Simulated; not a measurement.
```xyz
7
charge -1, multiplicity 1
N    -1.1423   -2.3706    0.2622
C    -0.9454   -3.0773    1.1739
Si    0.4135    1.0580   -0.2655
H    -0.2352   -0.2724   -0.1310
H     0.0171    1.7584   -1.5255
H     0.0591    1.9776    0.8562
H     1.9034    0.9626   -0.2880
```

Describe the molecule in this file.

It has 7 atoms: 1 carbon, 4 hydrogen, 1 nitrogen and 1 silicon (CH₄NSi⁻). Judged by distances it falls into 2 fragments: CN, SiH4. The point group is Cs. Coordination: 1 Si tetrahedral.

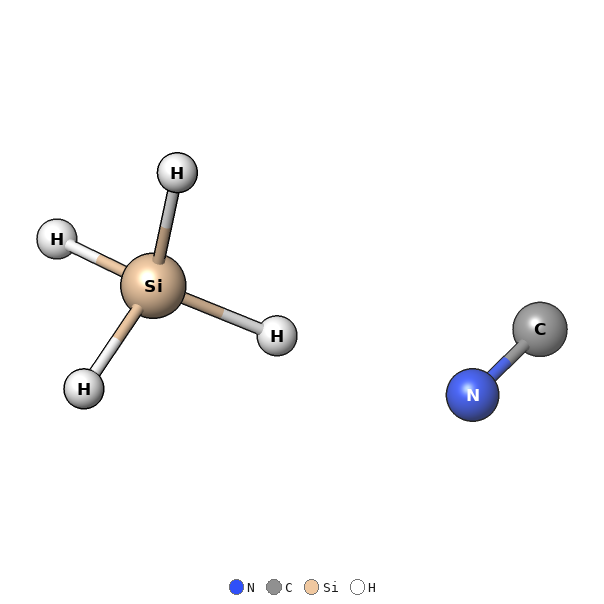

Source: calculation with the program.

The CCSD(T)/def2-TZVPPD run behind this (7 atoms in its input) needed 44 s of wall time on 2 threads of Arm Neoverse V1. The host was shared, and the program was a development build.
